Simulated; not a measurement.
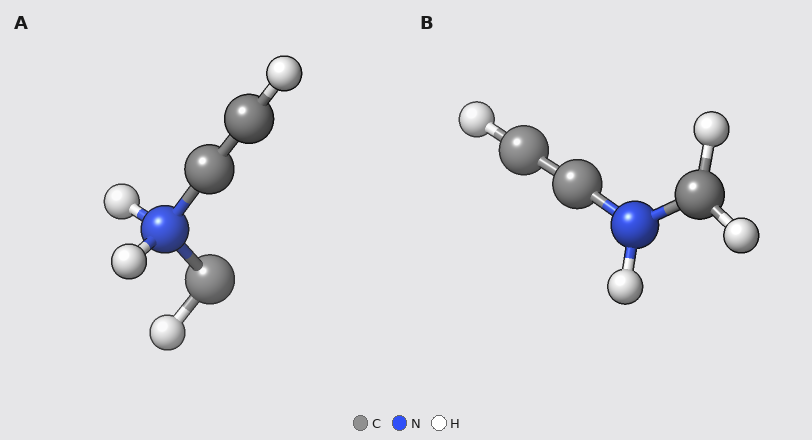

2 stationary structures of one formula. State: charge +1, singlet. Geometries: PBE-D4/def2-SVP. Electronic energies: PBE-D4/def2-SVP, without zero-point energy. No frequency run is at hand to confirm each as a minimum. Each is one conformer, not always the lowest.

Which structure is the most stable?

B is lowest (Cs); A lies 4.864 eV above it.

Timing: of two timed runs behind this (inputs of 8 atoms), the shorter needed 9.5 s of wall time and the longer 13 s, on 2 threads of Arm Neoverse V2. The hosts were shared with other jobs. The program was a development build.
